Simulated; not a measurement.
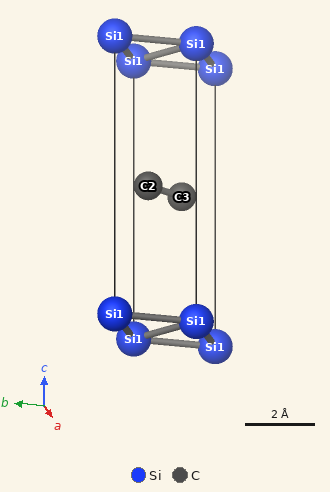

The input geometry (ball-and-stick view of the cell of the calculation, seen at an oblique angle; atoms are numbered from 1 in the order of the input).

# Geometry relaxation, with input and output: SiC$_{2}$

- system: SiC$_{2}$ (P6/mmm, 3 atoms in the cell)
- method: DFT, PBE, plane waves, PAW

The structure was made by a generator, so it may or may not be a known phase. The run did not end well. Figures and captions count atoms from 1; the log counts them from 0 in places.

### Input file
```yaml
crystal:
  lattice:
    - [2.4736544289, 0.0, 0.0]
    - [-1.2368272145, 2.1422475757, 0.0]
    - [0.0, 0.0, 8.4536944631]
  atoms:
    - { symbol: Si, position: [0.0, 0.0, 0.0] }
    - { symbol: C, position: [0.3333333333, 0.6666666667, 0.5] }
    - { symbol: C, position: [0.6666666667, 0.3333333333, 0.5] }
basis:
  ecutwfc: 420
kpoints:
  mp_grid: { grid: [24, 24, 6] }
hamiltonian:
  xc: pbe
scf:
  occupations: { method: gaussian, width: 0.1 }
  mixing: { algorithm: anderson, beta: 1.0, ndim: 1, preconditioner: none }
  max_iter: 80
output:
  forces: true
  eigenvalues: true
  stress: true
relax:
  adjacent_minimum: "off"
  f_tol: 0.01
  max_steps: 80
  cell: { stress_tol: 0.05 }
```

Launch command:
```bash
dft run input.yaml --threads 1 --pin off --max-ram 2560MiB --backend cpu --events-out ev --progress --plain --runs-dir out
```

### Log
```
The last accepted step is kept in [file] (removed where the run ends without a failure and the disk answers)
Engine: dft, x86_64-unknown-linux-gnu
Pseudopotentials: kind: paw
Pseudopotential: Si, paw, valence charge 4, recommended cutoff 420 eV (normal), Si.paw
Pseudopotential: C, paw, valence charge 4, recommended cutoff 420 eV (normal), C.paw
Functional definition: PBE
  parameter kappa = 0.804
  parameter beta = 0.06672455060314922
  exchange = pbe_x(kappa = kappa, mu = beta*pi^2/3)
  correlation = pbe_c(beta = beta)
Crystal: 3 atoms, lattice volume = 44.798 Å³
Basis set: ecut = 420 eV, 839 PW (Γ), exchange–correlation on 36×36×120 points (8 copies of the dense FFT grid, shifted against one another)
Bands: 10, of which v1, the nominal top of the filled ones, is band 6 counted from 1 (5 counted from 0)
Symmetry: 24 space group operations
Space group: P6/mmm (ITA 191), of the structure as read, at distance tolerance 3.6e-5 Å
k-points: 244 of 3456
Non-local potential: Si, projectors of the file, l = 0: 2, l = 1: 2, l = 2: 2
Non-local potential: C, projectors of the file, l = 0: 2, l = 1: 2, l = 2: 1
PAW form: soft (Blöchl's): semilocal exchange-correlation on the pseudo side does not see the compensation charge
PAW one-centre angular grid: Si, 110 points (default); XC on 64 Gauss nodes
PAW one-centre angular grid: C, 110 points (default); XC on 64 Gauss nodes
Initial density: superposition of atomic densities (neutral atoms: chi_scale 0, normalization atom), corrected by the library's trained network
Initial wavefunctions: pseudopotential atomic-orbital guess
Functional: x = pbe(κ = 0.804, μ = 0.2195149727645171), c = pbe(β = 0.06672455060314922)
SCF iter   1: F=—  HF=-1136.731243 eV  |F-HF|=—  |Δ(HF+E_count)|=         —  Δρ=3.66e-3  dr2=1.05e-2  ethr=1.77e-3  ⟨swp⟩=5.9  Hψ=18334  notcnv=0
SCF iter   2: F=—  HF=-1136.739013 eV  |F-HF|=—  |Δ(HF+E_count)|=   7.77e-3  Δρ=2.70e-3  dr2=1.91e-2  ethr=8.78e-5  ⟨swp⟩=2.6  Hψ=6549  notcnv=0  defer=4
SCF iter   3: F=—  HF=-1136.745358 eV  |F-HF|=—  |Δ(HF+E_count)|=   6.34e-3  Δρ=3.91e-3  dr2=3.69e-2  ethr=8.78e-5  ⟨swp⟩=2.3  Hψ=6125  notcnv=0  defer=4
SCF iter   4: F=—  HF=-1136.767625 eV  |F-HF|=—  |Δ(HF+E_count)|=   2.23e-2  Δρ=7.36e-3  dr2=1.71e-1  ethr=8.78e-5  ⟨swp⟩=2.3  Hψ=6768  notcnv=0  defer=4
SCF iter   5: F=—  HF=-1137.147016 eV  |F-HF|=—  |Δ(HF+E_count)|=   3.79e-1  Δρ=3.17e-2  dr2=3.92e0  ethr=8.78e-5  ⟨swp⟩=3.3  Hψ=7699  notcnv=0
SCF iter   6: F=—  HF=-1167.219831 eV  |F-HF|=—  |Δ(HF+E_count)|=    3.01e1  Δρ=3.08e-1  dr2=4.79e2  ethr=8.78e-5  ⟨swp⟩=5.7  Hψ=13014  notcnv=0  defer=18
SCF iter   7: F=—  HF=-2298.468468 eV  |F-HF|=—  |Δ(HF+E_count)|=    1.13e3  Δρ=7.00e-1  dr2=1.75e3  ethr=8.78e-5  ⟨swp⟩=19.2  Hψ=42962  notcnv=0  defer=247
SCF iter   8: F=—  HF=-3135.661559 eV  |F-HF|=—  |Δ(HF+E_count)|=    8.37e2  Δρ=1.03e0  dr2=4.11e3  ethr=8.78e-5  ⟨swp⟩=29.4  Hψ=79113  notcnv=0  defer=376
SCF iter   9: F=—  HF=-4576.742635 eV  |F-HF|=—  |Δ(HF+E_count)|=    1.44e3  Δρ=1.14e0  dr2=4.23e3  ethr=8.78e-5  ⟨swp⟩=25.4  Hψ=77554  notcnv=0  defer=419
WARN: SCF iteration 9: the Harris–Foulkes energy stands at -4.5767e3 eV, against -1136.7312 eV at iteration 1 (that of least residual so far), and has stood under the runaway watch's bar for 3 iterations running; the SCF is not ended for it (`scf.max_iter` in the input reference has the rule and what to try)
SCF iter  10: F=—  HF=-3256.691098 eV  |F-HF|=—  |Δ(HF+E_count)|=    1.32e3  Δρ=1.14e0  dr2=4.23e3  ethr=8.78e-5  ⟨swp⟩=28.0  Hψ=79249  notcnv=3  defer=382
SCF iter  11: F=—  HF=-4576.698075 eV  |F-HF|=—  |Δ(HF+E_count)|=    1.32e3  Δρ=1.14e0  dr2=4.23e3  ethr=8.78e-5  ⟨swp⟩=25.1  Hψ=76594  notcnv=1  defer=462
SCF iter  12: F=—  HF=-3256.687895 eV  |F-HF|=—  |Δ(HF+E_count)|=    1.32e3  Δρ=1.14e0  dr2=4.23e3  ethr=8.78e-5  ⟨swp⟩=27.2  Hψ=76805  notcnv=0  defer=375
SCF iter  13: F=—  HF=-4576.696942 eV  |F-HF|=—  |Δ(HF+E_count)|=    1.32e3  Δρ=1.14e0  dr2=4.23e3  ethr=8.78e-5  ⟨swp⟩=24.1  Hψ=74869  notcnv=0  defer=508
SCF iter  14: F=—  HF=-3256.694280 eV  |F-HF|=—  |Δ(HF+E_count)|=    1.32e3  Δρ=1.14e0  dr2=4.23e3  ethr=8.78e-5  ⟨swp⟩=26.8  Hψ=75264  notcnv=1  defer=381
SCF iter  15: F=—  HF=-4576.692539 eV  |F-HF|=—  |Δ(HF+E_count)|=    1.32e3  Δρ=1.14e0  dr2=4.23e3  ethr=8.78e-5  ⟨swp⟩=23.6  Hψ=74034  notcnv=0  defer=543
SCF iter  16: F=—  HF=-3256.681906 eV  |F-HF|=—  |Δ(HF+E_count)|=    1.32e3  Δρ=1.14e0  dr2=4.23e3  ethr=8.78e-5  ⟨swp⟩=26.2  Hψ=74524  notcnv=1  defer=384
SCF iter  17: F=—  HF=-4576.695520 eV  |F-HF|=—  |Δ(HF+E_count)|=    1.32e3  Δρ=1.14e0  dr2=4.23e3  ethr=8.78e-5  ⟨swp⟩=23.6  Hψ=73810  notcnv=0  defer=521
SCF iter  18: F=—  HF=-3256.685090 eV  |F-HF|=—  |Δ(HF+E_count)|=    1.32e3  Δρ=1.14e0  dr2=4.23e3  ethr=8.78e-5  ⟨swp⟩=26.9  Hψ=75061  notcnv=1  defer=372
SCF iter  19: F=—  HF=-4576.692133 eV  |F-HF|=—  |Δ(HF+E_count)|=    1.32e3  Δρ=1.14e0  dr2=4.23e3  ethr=8.78e-5  ⟨swp⟩=23.8  Hψ=73240  notcnv=0  defer=510
SCF iter  20: F=—  HF=-3256.686709 eV  |F-HF|=—  |Δ(HF+E_count)|=    1.32e3  Δρ=1.14e0  dr2=4.23e3  ethr=8.78e-5  ⟨swp⟩=26.5  Hψ=74160  notcnv=1  defer=367
SCF iter  21: F=—  HF=-4576.696522 eV  |F-HF|=—  |Δ(HF+E_count)|=    1.32e3  Δρ=1.14e0  dr2=4.23e3  ethr=8.78e-5  ⟨swp⟩=23.8  Hψ=73907  notcnv=1  defer=482
SCF iter  22: F=—  HF=-3256.689394 eV  |F-HF|=—  |Δ(HF+E_count)|=    1.32e3  Δρ=1.14e0  dr2=4.23e3  ethr=8.78e-5  ⟨swp⟩=26.4  Hψ=74706  notcnv=1  defer=360
SCF iter  23: F=—  HF=-4576.696589 eV  |F-HF|=—  |Δ(HF+E_count)|=    1.32e3  Δρ=1.14e0  dr2=4.23e3  ethr=8.78e-5  ⟨swp⟩=23.7  Hψ=74285  notcnv=2  defer=531
SCF iter  24: F=—  HF=-3256.685940 eV  |F-HF|=—  |Δ(HF+E_count)|=    1.32e3  Δρ=1.14e0  dr2=4.23e3  ethr=8.78e-5  ⟨swp⟩=26.6  Hψ=75466  notcnv=2  defer=388
SCF iter  25: F=—  HF=-4576.691533 eV  |F-HF|=—  |Δ(HF+E_count)|=    1.32e3  Δρ=1.14e0  dr2=4.23e3  ethr=8.78e-5  ⟨swp⟩=23.3  Hψ=73646  notcnv=3  defer=549
SCF iter  26: F=—  HF=-3256.688103 eV  |F-HF|=—  |Δ(HF+E_count)|=    1.32e3  Δρ=1.14e0  dr2=4.23e3  ethr=8.78e-5  ⟨swp⟩=26.9  Hψ=75751  notcnv=1  defer=379
SCF iter  27: F=—  HF=-4576.697854 eV  |F-HF|=—  |Δ(HF+E_count)|=    1.32e3  Δρ=1.14e0  dr2=4.23e3  ethr=8.78e-5  ⟨swp⟩=23.9  Hψ=73891  notcnv=1  defer=524
SCF iter  28: F=—  HF=-3256.687778 eV  |F-HF|=—  |Δ(HF+E_count)|=    1.32e3  Δρ=1.14e0  dr2=4.23e3  ethr=8.78e-5  ⟨swp⟩=26.6  Hψ=74644  notcnv=1  defer=389
SCF iter  29: F=—  HF=-4576.695577 eV  |F-HF|=—  |Δ(HF+E_count)|=    1.32e3  Δρ=1.14e0  dr2=4.23e3  ethr=8.78e-5  ⟨swp⟩=23.7  Hψ=73940  notcnv=0  defer=509
SCF iter  30: F=—  HF=-3256.686955 eV  |F-HF|=—  |Δ(HF+E_count)|=    1.32e3  Δρ=1.14e0  dr2=4.23e3  ethr=8.78e-5  ⟨swp⟩=26.6  Hψ=74886  notcnv=2  defer=385
SCF iter  31: F=—  HF=-4576.694865 eV  |F-HF|=—  |Δ(HF+E_count)|=    1.32e3  Δρ=1.14e0  dr2=4.23e3  ethr=8.78e-5  ⟨swp⟩=23.5  Hψ=73169  notcnv=0  defer=521
SCF iter  32: F=—  HF=-3256.689565 eV  |F-HF|=—  |Δ(HF+E_count)|=    1.32e3  Δρ=1.14e0  dr2=4.23e3  ethr=8.78e-5  ⟨swp⟩=26.3  Hψ=75174  notcnv=2  defer=388
SCF iter  33: F=—  HF=-4576.695112 eV  |F-HF|=—  |Δ(HF+E_count)|=    1.32e3  Δρ=1.14e0  dr2=4.23e3  ethr=8.78e-5  ⟨swp⟩=23.5  Hψ=73135  notcnv=0  defer=519
SCF iter  34: F=—  HF=-3256.690249 eV  |F-HF|=—  |Δ(HF+E_count)|=    1.32e3  Δρ=1.14e0  dr2=4.23e3  ethr=8.78e-5  ⟨swp⟩=26.4  Hψ=74548  notcnv=1  defer=383
SCF iter  35: F=—  HF=-4576.694199 eV  |F-HF|=—  |Δ(HF+E_count)|=    1.32e3  Δρ=1.14e0  dr2=4.23e3  ethr=8.78e-5  ⟨swp⟩=23.6  Hψ=73368  notcnv=0  defer=524
SCF iter  36: F=—  HF=-3256.685357 eV  |F-HF|=—  |Δ(HF+E_count)|=    1.32e3  Δρ=1.14e0  dr2=4.23e3  ethr=8.78e-5  ⟨swp⟩=26.5  Hψ=74657  notcnv=0  defer=382
SCF iter  37: F=—  HF=-4576.693097 eV  |F-HF|=—  |Δ(HF+E_count)|=    1.32e3  Δρ=1.14e0  dr2=4.23e3  ethr=8.78e-5  ⟨swp⟩=24.1  Hψ=74576  notcnv=0  defer=526
SCF iter  38: F=—  HF=-3256.686959 eV  |F-HF|=—  |Δ(HF+E_count)|=    1.32e3  Δρ=1.14e0  dr2=4.23e3  ethr=8.78e-5  ⟨swp⟩=26.3  Hψ=74197  notcnv=0  defer=394
SCF iter  39: F=—  HF=-4576.747087 eV  |F-HF|=—  |Δ(HF+E_count)|=    1.32e3  Δρ=1.14e0  dr2=4.23e3  ethr=8.33e-6  ⟨swp⟩=36.7  Hψ=177015  notcnv=0
Mixer restart at iter 39: flushing history
iteration 39: the SCF's residuals had fallen too slowly under its mixing. It goes on by minimising its free energy, and can end on another state than longer mixing would; under `scf.algorithm: density_mixing` no SCF does so, but by `scf.convergence.dm_fallback`
SCF iter  40: F=—  HF=-3171.764566 eV  |F-HF|=—  |Δ(HF+E_count)|=    1.40e3  Δρ=1.05e0  dr2=4.14e3  ethr=8.33e-6  ⟨swp⟩=14.4  Hψ=105697  notcnv=0
SCF iter  41: F=—  HF=-1162.592358 eV  |F-HF|=—  |Δ(HF+E_count)|=    2.01e3  Δρ=3.05e-1  dr2=1.09e2  ethr=8.33e-6  ⟨swp⟩=42.4  Hψ=207424  notcnv=0
SCF iter  42: F=—  HF=-1136.768230 eV  |F-HF|=—  |Δ(HF+E_count)|=    2.58e1  Δρ=1.71e-2  dr2=1.42e-1  ethr=8.33e-6  ⟨swp⟩=27.3  Hψ=106293  notcnv=0
SCF iter  43: F=—  HF=-1136.730609 eV  |F-HF|=—  |Δ(HF+E_count)|=   3.76e-2  Δρ=1.05e-3  dr2=4.14e-4  ethr=8.33e-6  ⟨swp⟩=18.1  Hψ=47622  notcnv=0
SCF iter  44: F=—  HF=-1136.730551 eV  |F-HF|=—  |Δ(HF+E_count)|=   5.82e-5  Δρ=8.69e-5  dr2=2.49e-6  ethr=3.45e-6  ⟨swp⟩=12.2  Hψ=28197  notcnv=0
SCF iter  45: F=-1136.730551 eV  HF=-1136.730551 eV  |F-HF|=1.33e-8  |Δ(HF+E_count)|=   5.50e-7  Δρ=6.12e-6  dr2=2.07e-8  ethr=8.33e-10  ⟨swp⟩=18.4  Hψ=32994  notcnv=0
SCF iter  46: F=-1136.730551 eV  HF=-1136.730551 eV  |F-HF|=1.33e-8  |Δ(HF+E_count)|=  2.89e-11  Δρ=6.12e-6  dr2=2.07e-8  ethr=1.73e-10  ⟨swp⟩=13.6  Hψ=33173  notcnv=0
SCF 1 converged in 46 iterations: F = -1136.730551 eV  dr2 = 2.07e-8
  greatest PAW one-centre occupation: 0.670 electrons in one spin orbital (limit 2), on the C atom at site 2 (counted from 0), in its partial waves of l = 0
relax step   1: F+E_penalty+E_count = -1136.73055058 eV  Δ(F+E_penalty+E_count) = +0.000e0 eV  max|allowed force component| = 4.934e-17 eV/Å  Δτ_max = 0.0000 Å  P = -0.412 GPa  Ω = 44.798 Å³  (46 SCF iters, dr2 threshold 1.00e-7 eV, accepted)
Crystal: 3 atoms, lattice volume = 44.995 Å³
Initial density: handed on by an earlier stage of this run
Initial wavefunctions: those handed on with the density
iter 1 solved again at ethr=8.16e-7 eV; its pass at ethr=3.10e-3 eV (dr2=9.80e-5 eV) is discarded
SCF iter   1: F=—  HF=-1136.730832 eV  |F-HF|=—  |Δ(HF+E_count)|=         —  Δρ=3.71e-4  dr2=5.44e-5  ethr=8.16e-7  ⟨swp⟩=3.1  Hψ=22199  notcnv=0
SCF iter   2: F=—  HF=-1136.730883 eV  |F-HF|=—  |Δ(HF+E_count)|=   5.09e-5  Δρ=2.12e-4  dr2=1.08e-4  ethr=4.53e-7  ⟨swp⟩=2.0  Hψ=3832  notcnv=0
SCF iter   3: F=—  HF=-1136.731031 eV  |F-HF|=—  |Δ(HF+E_count)|=   1.47e-4  Δρ=4.09e-4  dr2=5.23e-4  ethr=4.53e-7  ⟨swp⟩=2.3  Hψ=3988  notcnv=0
SCF iter   4: F=—  HF=-1136.731778 eV  |F-HF|=—  |Δ(HF+E_count)|=   7.47e-4  Δρ=1.05e-3  dr2=3.89e-3  ethr=4.53e-7  ⟨swp⟩=2.9  Hψ=4559  notcnv=0
SCF iter   5: F=—  HF=-1136.735550 eV  |F-HF|=—  |Δ(HF+E_count)|=   3.77e-3  Δρ=1.79e-3  dr2=8.98e-3  ethr=4.53e-7  ⟨swp⟩=3.2  Hψ=6982  notcnv=0
SCF iter   6: F=—  HF=-1136.737929 eV  |F-HF|=—  |Δ(HF+E_count)|=   2.38e-3  Δρ=2.70e-3  dr2=1.83e-2  ethr=4.53e-7  ⟨swp⟩=4.1  Hψ=7520  notcnv=0
SCF iter   7: F=—  HF=-1136.747703 eV  |F-HF|=—  |Δ(HF+E_count)|=   9.77e-3  Δρ=5.01e-3  dr2=8.08e-2  ethr=4.53e-7  ⟨swp⟩=3.9  Hψ=8941  notcnv=0
SCF iter   8: F=—  HF=-1136.877592 eV  |F-HF|=—  |Δ(HF+E_count)|=   1.30e-1  Δρ=1.67e-2  dr2=1.04e0  ethr=4.53e-7  ⟨swp⟩=4.5  Hψ=9688  notcnv=0
SCF iter   9: F=—  HF=-1142.307590 eV  |F-HF|=—  |Δ(HF+E_count)|=    5.43e0  Δρ=1.26e-1  dr2=7.71e1  ethr=4.53e-7  ⟨swp⟩=6.2  Hψ=13775  notcnv=1  defer=5
SCF iter  10: F=—  HF=-1460.686546 eV  |F-HF|=—  |Δ(HF+E_count)|=    3.18e2  Δρ=4.57e-1  dr2=8.24e2  ethr=4.53e-7  ⟨swp⟩=16.0  Hψ=40845  notcnv=0  defer=140
SCF iter  11: F=—  HF=-3049.806964 eV  |F-HF|=—  |Δ(HF+E_count)|=    1.59e3  Δρ=9.60e-1  dr2=4.03e3  ethr=4.53e-7  ⟨swp⟩=31.1  Hψ=89837  notcnv=4  defer=260
SCF iter  12: F=—  HF=-4610.156247 eV  |F-HF|=—  |Δ(HF+E_count)|=    1.56e3  Δρ=1.14e0  dr2=4.27e3  ethr=4.53e-7  ⟨swp⟩=30.8  Hψ=93903  notcnv=0  defer=277
SCF iter  13: F=—  HF=-3277.258855 eV  |F-HF|=—  |Δ(HF+E_count)|=    1.33e3  Δρ=1.14e0  dr2=4.27e3  ethr=4.53e-7  ⟨swp⟩=32.2  Hψ=92273  notcnv=0  defer=254
WARN: SCF iteration 13: the Harris–Foulkes energy stands at -3.2773e3 eV, against -1136.7308 eV at iteration 1 (that of least residual so far), and has stood under the runaway watch's bar for 3 iterations running; the SCF is not ended for it (`scf.max_iter` in the input reference has the rule and what to try)
SCF iter  14: F=—  HF=-4610.131949 eV  |F-HF|=—  |Δ(HF+E_count)|=    1.33e3  Δρ=1.14e0  dr2=4.27e3  ethr=4.53e-7  ⟨swp⟩=28.5  Hψ=88028  notcnv=1  defer=330
SCF iter  15: F=—  HF=-3277.259397 eV  |F-HF|=—  |Δ(HF+E_count)|=    1.33e3  Δρ=1.14e0  dr2=4.27e3  ethr=4.53e-7  ⟨swp⟩=31.2  Hψ=89429  notcnv=2  defer=214
SCF iter  16: F=—  HF=-4610.132217 eV  |F-HF|=—  |Δ(HF+E_count)|=    1.33e3  Δρ=1.14e0  dr2=4.27e3  ethr=4.53e-7  ⟨swp⟩=27.5  Hψ=85833  notcnv=1  defer=348
SCF iter  17: F=—  HF=-3277.259669 eV  |F-HF|=—  |Δ(HF+E_count)|=    1.33e3  Δρ=1.14e0  dr2=4.27e3  ethr=4.53e-7  ⟨swp⟩=30.5  Hψ=87632  notcnv=0  defer=242
SCF iter  18: F=—  HF=-4610.132151 eV  |F-HF|=—  |Δ(HF+E_count)|=    1.33e3  Δρ=1.14e0  dr2=4.27e3  ethr=4.53e-7  ⟨swp⟩=27.6  Hψ=85692  notcnv=0  defer=341
SCF iter  19: F=—  HF=-3277.259655 eV  |F-HF|=—  |Δ(HF+E_count)|=    1.33e3  Δρ=1.14e0  dr2=4.27e3  ethr=4.53e-7  ⟨swp⟩=30.9  Hψ=87546  notcnv=1  defer=217
SCF iter  20: F=—  HF=-4610.132078 eV  |F-HF|=—  |Δ(HF+E_count)|=    1.33e3  Δρ=1.14e0  dr2=4.27e3  ethr=4.53e-7  ⟨swp⟩=27.4  Hψ=85552  notcnv=0  defer=355
SCF iter  21: F=—  HF=-3277.259404 eV  |F-HF|=—  |Δ(HF+E_count)|=    1.33e3  Δρ=1.14e0  dr2=4.27e3  ethr=4.53e-7  ⟨swp⟩=30.6  Hψ=86773  notcnv=0  defer=210
SCF iter  22: F=—  HF=-4610.132211 eV  |F-HF|=—  |Δ(HF+E_count)|=    1.33e3  Δρ=1.14e0  dr2=4.27e3  ethr=4.53e-7  ⟨swp⟩=27.4  Hψ=85281  notcnv=0  defer=344
SCF iter  23: F=—  HF=-3277.259763 eV  |F-HF|=—  |Δ(HF+E_count)|=    1.33e3  Δρ=1.14e0  dr2=4.27e3  ethr=4.53e-7  ⟨swp⟩=30.7  Hψ=86922  notcnv=1  defer=218
SCF iter  24: F=—  HF=-4610.132305 eV  |F-HF|=—  |Δ(HF+E_count)|=    1.33e3  Δρ=1.14e0  dr2=4.27e3  ethr=4.53e-7  ⟨swp⟩=27.6  Hψ=84859  notcnv=0  defer=329
SCF iter  25: F=—  HF=-3277.259401 eV  |F-HF|=—  |Δ(HF+E_count)|=    1.33e3  Δρ=1.14e0  dr2=4.27e3  ethr=4.53e-7  ⟨swp⟩=30.4  Hψ=86242  notcnv=0  defer=214
SCF iter  26: F=—  HF=-4610.132063 eV  |F-HF|=—  |Δ(HF+E_count)|=    1.33e3  Δρ=1.14e0  dr2=4.27e3  ethr=4.53e-7  ⟨swp⟩=27.7  Hψ=85701  notcnv=0  defer=331
SCF iter  27: F=—  HF=-3277.259565 eV  |F-HF|=—  |Δ(HF+E_count)|=    1.33e3  Δρ=1.14e0  dr2=4.27e3  ethr=4.53e-7  ⟨swp⟩=30.6  Hψ=87114  notcnv=0  defer=233
SCF iter  28: F=—  HF=-4610.131466 eV  |F-HF|=—  |Δ(HF+E_count)|=    1.33e3  Δρ=1.14e0  dr2=4.27e3  ethr=4.53e-7  ⟨swp⟩=27.3  Hψ=85118  notcnv=1  defer=361
SCF iter  29: F=—  HF=-3277.259348 eV  |F-HF|=—  |Δ(HF+E_count)|=    1.33e3  Δρ=1.14e0  dr2=4.27e3  ethr=4.53e-7  ⟨swp⟩=30.6  Hψ=86943  notcnv=2  defer=227
SCF iter  30: F=—  HF=-4610.132089 eV  |F-HF|=—  |Δ(HF+E_count)|=    1.33e3  Δρ=1.14e0  dr2=4.27e3  ethr=4.53e-7  ⟨swp⟩=27.2  Hψ=85017  notcnv=1  defer=347
SCF iter  31: F=—  HF=-3277.259356 eV  |F-HF|=—  |Δ(HF+E_count)|=    1.33e3  Δρ=1.14e0  dr2=4.27e3  ethr=4.53e-7  ⟨swp⟩=30.5  Hψ=86748  notcnv=0  defer=218
SCF iter  32: F=—  HF=-4610.132078 eV  |F-HF|=—  |Δ(HF+E_count)|=    1.33e3  Δρ=1.14e0  dr2=4.27e3  ethr=4.53e-7  ⟨swp⟩=27.4  Hψ=85502  notcnv=0  defer=338
SCF iter  33: F=—  HF=-3277.259530 eV  |F-HF|=—  |Δ(HF+E_count)|=    1.33e3  Δρ=1.14e0  dr2=4.27e3  ethr=4.53e-7  ⟨swp⟩=30.7  Hψ=87339  notcnv=1  defer=218
SCF iter  34: F=—  HF=-4610.132338 eV  |F-HF|=—  |Δ(HF+E_count)|=    1.33e3  Δρ=1.14e0  dr2=4.27e3  ethr=4.53e-7  ⟨swp⟩=27.3  Hψ=85165  notcnv=0  defer=339
SCF iter  35: F=—  HF=-3277.259838 eV  |F-HF|=—  |Δ(HF+E_count)|=    1.33e3  Δρ=1.14e0  dr2=4.27e3  ethr=4.53e-7  ⟨swp⟩=30.7  Hψ=87527  notcnv=1  defer=225
SCF iter  36: F=—  HF=-4610.131712 eV  |F-HF|=—  |Δ(HF+E_count)|=    1.33e3  Δρ=1.14e0  dr2=4.27e3  ethr=4.53e-7  ⟨swp⟩=27.3  Hψ=85325  notcnv=2  defer=340
SCF iter  37: F=—  HF=-3277.259473 eV  |F-HF|=—  |Δ(HF+E_count)|=    1.33e3  Δρ=1.14e0  dr2=4.27e3  ethr=4.53e-7  ⟨swp⟩=30.2  Hψ=85797  notcnv=0  defer=210
SCF iter  38: F=—  HF=-4610.131950 eV  |F-HF|=—  |Δ(HF+E_count)|=    1.33e3  Δρ=1.14e0  dr2=4.27e3  ethr=4.53e-7  ⟨swp⟩=27.3  Hψ=84563  notcnv=0  defer=338
SCF iter  39: F=—  HF=-3277.259536 eV  |F-HF|=—  |Δ(HF+E_count)|=    1.33e3  Δρ=1.14e0  dr2=4.27e3  ethr=4.53e-7  ⟨swp⟩=30.5  Hψ=86667  notcnv=2  defer=212
SCF iter  40: F=—  HF=-4610.131651 eV  |F-HF|=—  |Δ(HF+E_count)|=    1.33e3  Δρ=1.14e0  dr2=4.27e3  ethr=4.53e-7  ⟨swp⟩=36.6  Hψ=175950  notcnv=0
Mixer restart at iter 40: flushing history
iteration 40: the SCF's residuals had fallen too slowly under its mixing. It goes on by minimising its free energy, and can end on another state than longer mixing would; under `scf.algorithm: density_mixing` no SCF does so, but by `scf.convergence.dm_fallback`
SCF iter  41: F=—  HF=-3192.819654 eV  |F-HF|=—  |Δ(HF+E_count)|=    1.42e3  Δρ=1.05e0  dr2=4.18e3  ethr=4.53e-7  ⟨swp⟩=16.0  Hψ=108368  notcnv=0
```

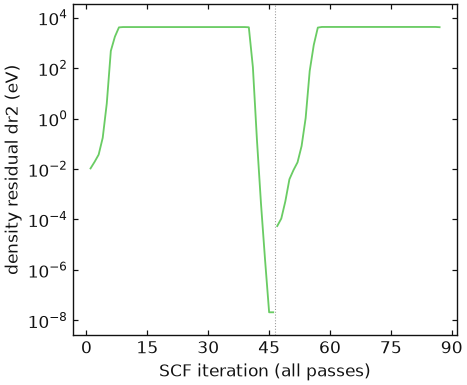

Convergence of the self-consistent field: density residual dr2 against the SCF iteration. Dotted lines part the SCF passes that the log prints in full.

### Outcome

```json
{"quantity": "outcome", "value": "stopped at the time limit"}
{"quantity": "space group (tolerance 0.01 Å)", "value": "P6/mmm (191)"}
{"quantity": "hardware", "value": "1 thread of Intel Xeon (Granite Rapids), 176 GiB of memory available, shared host"}
{"quantity": "wall time", "value": "3.3 min"}
{"quantity": "peak memory", "value": "0.54 GiB"}
```

### Diagnosis

This input holds a deliberate fault: mixing far too strong (`scf.mixing`). Undamped mixing lets the charge slosh. The run was cut off by its time limit, so the output is incomplete.
